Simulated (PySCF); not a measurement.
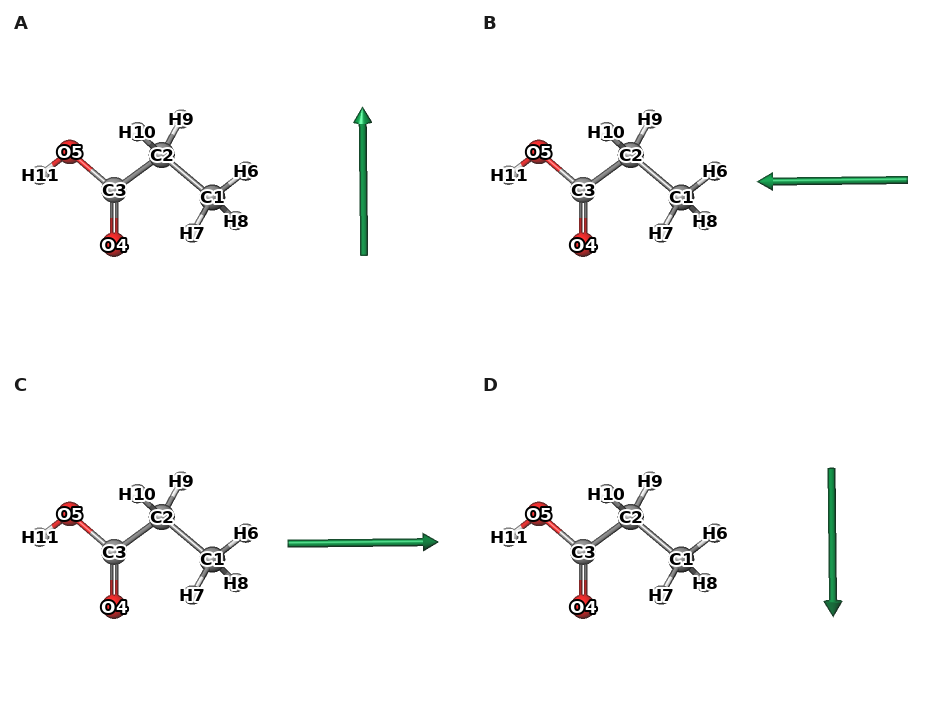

The same molecule four times, each with an arrow. The geometry was computed by an optimisation with GFN2-xTB. No frequency run is at hand to confirm it as a minimum. Level of theory: CAM-B3LYP/def2-SVPD, gas phase (PySCF 2.14.0).

**Which arrow points along the dipole moment, from the negative to the positive end?**

A. The dipole moment is 1.73 D; it points from the side of O4 to the side of H9, H10 (the outermost atoms at the two ends).

The TDDFT CAM-B3LYP/def2-SVPD run behind this (11 atoms in its input) took 18 s on one thread (processor not recorded).
